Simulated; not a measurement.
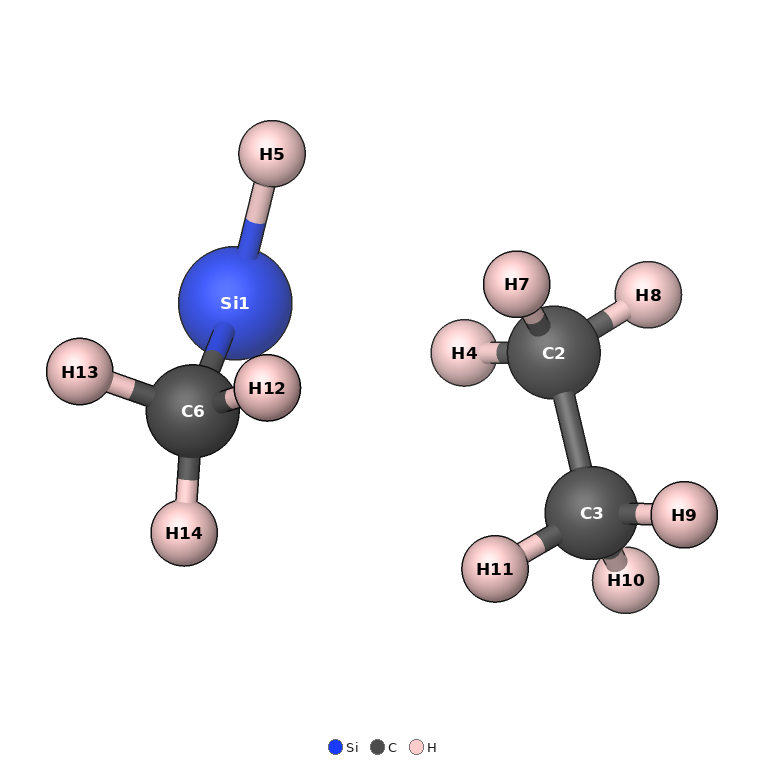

The geometry was computed by an optimisation with PBE0-D4/def2-TZVP.

Estimate the angles H5–Si1–C6, C3–C2–H4, C3–C2–H7, C3–C2–H8, C2–C3–H9, C2–C3–H10, C2–C3–H11, Si1–C6–H12, Si1–C6–H13, Si1–C6–H14.

| angle | degrees |
| --- | --- |
| H5–Si1–C6 | 95.8 |
| C3–C2–H4 | 109.9 |
| C3–C2–H7 | 112.6 |
| C3–C2–H8 | 112.7 |
| C2–C3–H9 | 110.7 |
| C2–C3–H10 | 111.4 |
| C2–C3–H11 | 111.4 |
| Si1–C6–H12 | 115.7 |
| Si1–C6–H13 | 104.2 |
| Si1–C6–H14 | 113.0 |

Run time: the PBE0-D4/def2-TZVP run behind this (14 atoms in its input) took 34 s on 4 threads of Arm Neoverse V2. The host was shared, and the program was a development build.
